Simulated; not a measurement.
Run report: MnAlPd, density-of-states calculation (part 1 of 2)

The run: density-of-states calculation of MnAlPd (12 atoms in the cell). Method and program: DFT PBE, scalar-relativistic, plane waves, PAW, spin-polarised.

The structure was built on a prototype by a generator; it need not be a known phase. It belongs to a series of runs on one base structure; here: elements placed on the fcc lattice with like neighbours, relaxed. Figures and captions count atoms from 1; the log counts them from 0 in places.

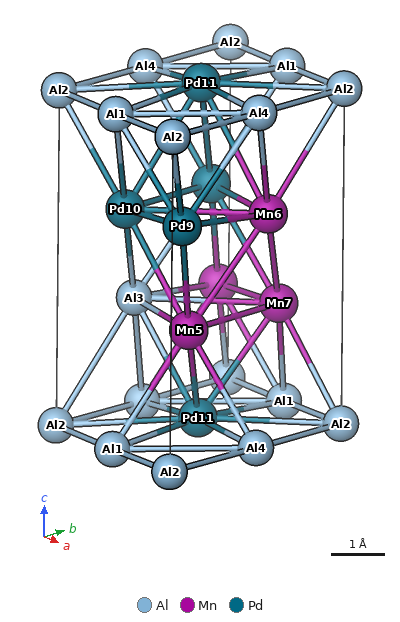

**Figure 1.** The input geometry (ball-and-stick view of the cell of the calculation, seen slightly off an axis; atoms are numbered from 1 in the order of the input).

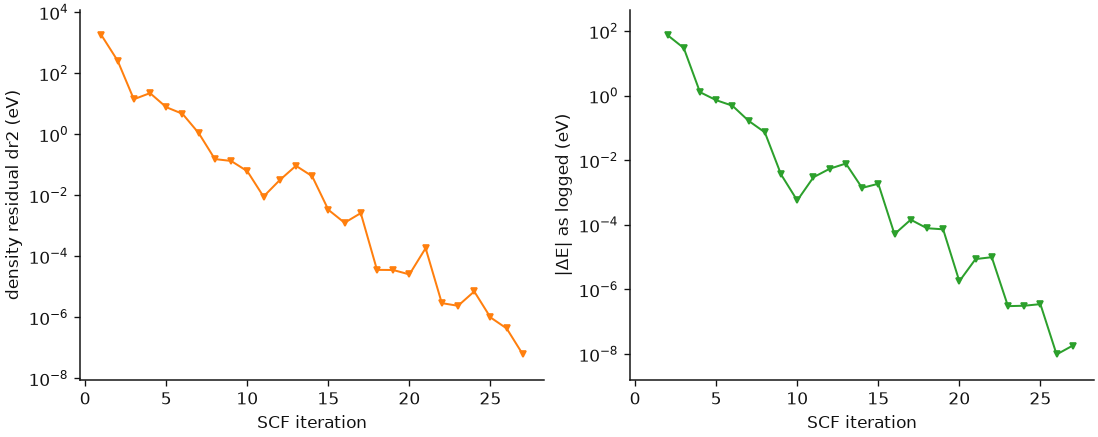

**Figure 2.** Convergence of the self-consistent field: density residual dr2 and size of the energy change against the SCF iteration. The residual falls unevenly and jumps up by a factor of two or more 5 times on the way down.

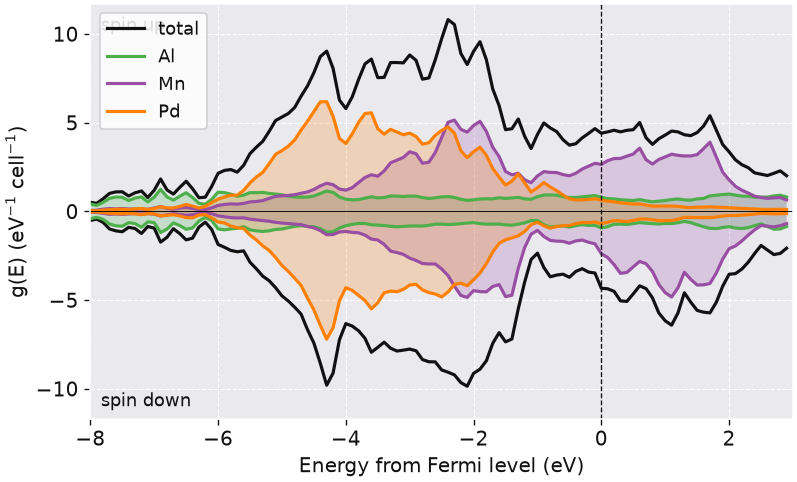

**Figure 3.** Density of states (projected on Löwdin-orthogonalised atomic shells), with energies from the Fermi level. There are states at the Fermi level: a metal at this level of theory.

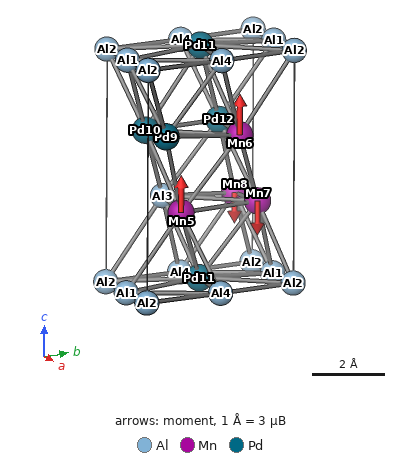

**Figure 4.** Magnetic moments of the sites as red arrows (ball-and-stick view of the cell of the calculation, seen slightly off an axis; atoms are numbered from 1 in the order of the input); small moments hardly show. The run is collinear, so the axis drawn is arbitrary. Site moments: Mn6 (3.52 μB); Mn5 (3.20 μB); Mn7 (−2.97 μB); Mn8 (−2.65 μB); Pd10 (0.11 μB); Pd9 (0.06 μB). They are counted near the atoms and needn't add up to the moment of the cell.

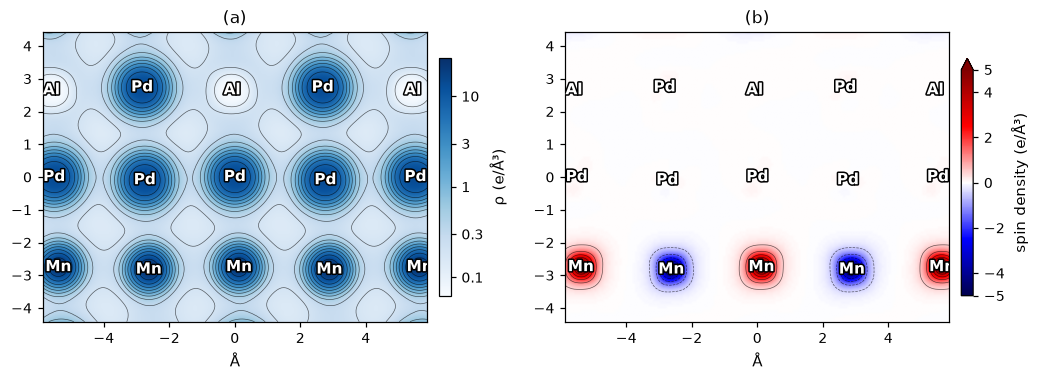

**Figure 5.** (a) valence pseudo-density; (b) spin density on the (101) plane of the conventional cell of the magnetic structure. The section cuts through Al, Mn and Pd sites. Pd–Pd (2.75 Å): ρ at the midpoint is about 0.31 e/Å³. Away from the nuclei the density in this plane falls to 0.14 e/Å³ at its lowest. The spin density sits on Mn: +3.5 μB, +3.2 μB, −2.6 μB and −3.0 μB in one cell of 12 atoms. The cell of the calculation (12 atoms) carries 1.5 μB net. The fields are those of the smooth PAW valence density.

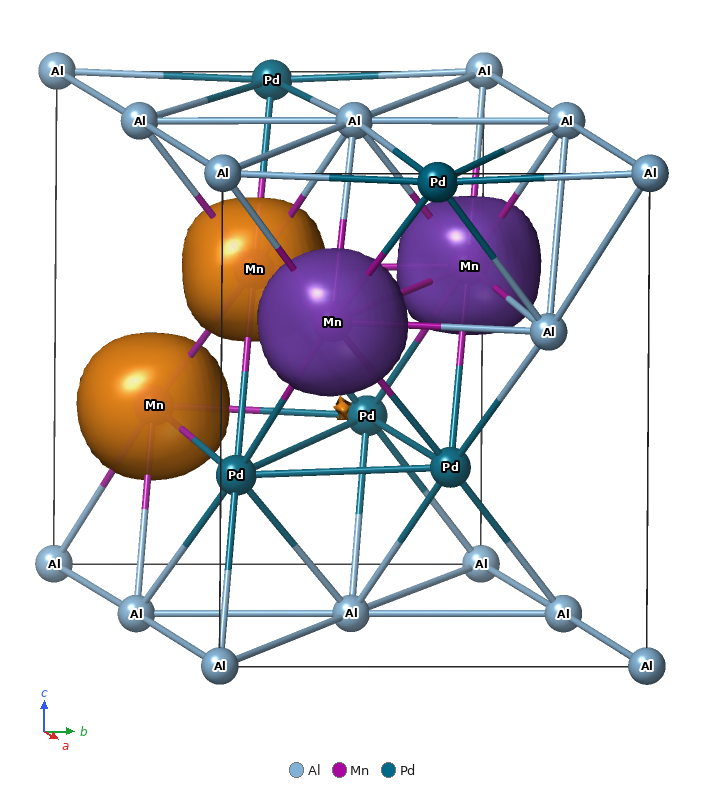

**Figure 6.** Isosurfaces of the magnetisation density (up minus down) at +0.15 (orange) and −0.15 e/Å³ (purple), seen slightly off an axis. Sticks mark near contacts. The outline is the cell set on symmetry axes of the magnetic structure. The spin density sits on Mn: +3.5 μB, +3.2 μB, −2.6 μB and −3.0 μB in one cell of 12 atoms. The cell of the calculation (12 atoms) carries 1.5 μB net.

These pictures come from the run below.

**Input file**
```yaml
crystal:
  lattice:
    - [-3.958727, -3.883115, -0.037534]
    - [-0.010066, 3.930658, 3.865991]
    - [-3.886898, 3.773473, -3.698482]
  atoms:
    - { symbol: Al, position: [0.4974272975, 0.9980297395, 0.9958262488] }
    - { symbol: Al, position: [0.0003860949, 0.9973885335, 0.9980497858] }
    - { symbol: Al, position: [0.1703096192, 0.3345494682, 0.3545831573] }
    - { symbol: Al, position: [0.9994656409, 0.5020075099, 0.9965766472] }
    - { symbol: Mn, position: [0.6719074877, 0.3213141859, 0.328521228], spin: 3.5 }
    - { symbol: Mn, position: [0.8267476973, 0.6761700105, 0.6463043948], spin: 3.86 }
    - { symbol: Mn, position: [0.6752946791, 0.843216644, 0.334631973], spin: -3.27 }
    - { symbol: Mn, position: [0.1623068075, 0.830220476, 0.3245187333], spin: -2.94 }
    - { symbol: Pd, position: [0.8307731341, 0.1711856699, 0.6820807397] }
    - { symbol: Pd, position: [0.3313209289, 0.1700165955, 0.6647694826] }
    - { symbol: Pd, position: [0.4951863741, 0.4979625884, 0.0176335846] }
    - { symbol: Pd, position: [0.3268608258, 0.6739965057, 0.6675134029] }
basis:
  ecutwfc: 420
kpoints:
  mp_grid: { grid: [7, 7, 5] }
hamiltonian:
  xc: pbe
scf:
  occupations: { method: gaussian, width: 0.1 }
  lower_state_search: "off"
  n_extra_bands: 14
output:
  forces: true
  stress: true
  eigenvalues: true
  populations: true
  dos:
    method: { smearing: { sigma: 0.1, scheme: gaussian } }
    projected: true
    de: 0.02
  write_density: true
  write_potential: true
  elf: true
  volumetric_format: npy
magnetization:
  spin_polarized: true
```

Run as:
```bash
dft run input.yaml --threads 4 --pin off --max-ram 9216MiB --backend cpu --events-out ev --progress --plain --runs-dir out
```

**Output**
```
Warning: the band count 86 (scf.n_extra_bands) hosts the net moment |M| = 1.1500 μB (N_el = 144) but caps the reachable moment at 2·n_bands − N_el = 28.0000 μB, below the 95 bands that the automatic rule leaves for it — a moment growing past the seed, or the majority channel's smearing tail, pins there with fewer empty majority states than that count leaves; raise or omit scf.n_extra_bands unless the cap is intended
scf.n_extra_bands = 14 over 72 filled bands (N_el = 144.0): the run solves 86 bands
Engine: dft, x86_64-unknown-linux-gnu
Pseudopotentials: kind: paw
Pseudopotential: Al, paw, valence charge 3, recommended cutoff 420 eV (normal), Al.paw
Pseudopotential: Mn, paw, valence charge 15, recommended cutoff 420 eV (normal), Mn.paw
Pseudopotential: Pd, paw, valence charge 18, recommended cutoff 420 eV (normal), Pd.paw
Functional definition: PBE
  parameter kappa = 0.804
  parameter beta = 0.06672455060314922
  exchange = pbe_x(kappa = kappa, mu = beta*pi^2/3)
  correlation = pbe_c(beta = beta)
Crystal: 12 atoms, lattice volume = 173.224 Å³
Basis set: ecut = 420 eV, 3381 PW (Γ), exchange–correlation on 80×80×90 points (8 copies of the dense FFT grid, shifted against one another)
Bands: 86, of which v1, the nominal top of the filled ones, is band 72 counted from 1 (71 counted from 0)
Symmetry: 1 space group operations
Space group: P1 (ITA 1), of the structure as read, at distance tolerance 5.6e-5 Å
Magnetic group: BNS 1.1 (UNI 1), of the structure as read, at distance tolerance 5.6e-5 Å
k-points: 123 of 245 (time reversal used)
Non-local potential: Al, projectors of the file, l = 0: 2, l = 1: 2, l = 2: 1
Non-local potential: Mn, projectors of the file, l = 0: 3, l = 1: 2, l = 2: 3, l = 3: 1
Non-local potential: Pd, projectors of the file, l = 0: 2, l = 1: 2, l = 2: 2, l = 3: 1
PAW form: soft (Blöchl's): semilocal exchange-correlation on the pseudo side does not see the compensation charge
PAW one-centre angular grid: Al, 110 points (default); XC on 64 Gauss nodes
PAW one-centre angular grid: Mn, 590 points (default); XC on 64 Gauss nodes
PAW one-centre angular grid: Pd, 590 points (default); XC on 64 Gauss nodes
Initial density: superposition of atomic densities (chi_scale 0.1, normalization cell, long waves kept (reshape's long-wave potential 0.13 eV rms))
Starting moments: Σ|m| = 13.57 μB on 4 of 12 sites
Initial wavefunctions: pseudopotential atomic-orbital guess
Functional: x = pbe(κ = 0.804, μ = 0.2195149727645171), c = pbe(β = 0.06672455060314922)
```

Time and hardware: the PBE single point behind this (12 atoms in its input) took 4 min (wall time) on 4 threads of Intel Xeon Platinum 8259CL (Skylake/Cascade Lake), with a peak memory of 2.4 GiB. The machine was shared, and the program was a development build.
